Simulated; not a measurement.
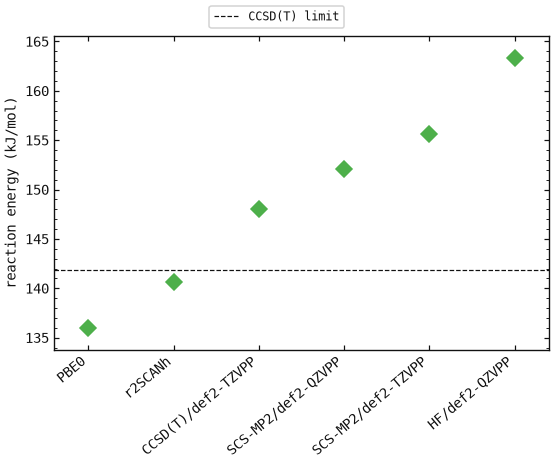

Electronic reaction energy of CH₇BOSi (OBC[SiH3]) + BH₃ (B) → CH₈B₂Si (BBC[SiH3]) + H₂O (O) (SMILES in brackets) at several levels (functionals in def2-TZVPP unless a basis is named), isolated molecules at PBE0-D4 triple-zeta geometries, minima by their frequencies, no zero-point or thermal terms. The line is frozen-core CCSD(T) at the basis limit (MP2 extrapolated from triple and quadruple zeta, plus CCSD(T) less MP2 in a smaller set). The distance of CCSD(T)/def2-TZVPP, SCS-MP2/def2-QZVPP and SCS-MP2/def2-TZVPP to the limit includes basis error. The limit lies 6.1 kJ/mol from CCSD(T)/def2-TZVPP, so the line itself is uncertain by a part of that.

Question: Which level comes closest to the line (CCSD(T) limit), and which misses most?

Answer: Closest r2SCANh (140.7 kJ/mol), against 141.9 kJ/mol; farthest HF/def2-QZVPP (163.4 kJ/mol).

Question: Give the values.

Answer:
| level | kJ/mol | less CCSD(T) limit |
| --- | --- | --- |
| PBE0 | 136.0 | −5.9 |
| r2SCANh | 140.7 | −1.2 |
| CCSD(T)/def2-TZVPP | 148.0 | 6.1 |
| SCS-MP2/def2-QZVPP | 152.1 | 10.2 |
| SCS-MP2/def2-TZVPP | 155.6 | 13.8 |
| HF/def2-QZVPP | 163.4 | 21.5 |
| CCSD(T) limit | 141.9 | 0.0 |

Caveats: one conformer of each flexible molecule.
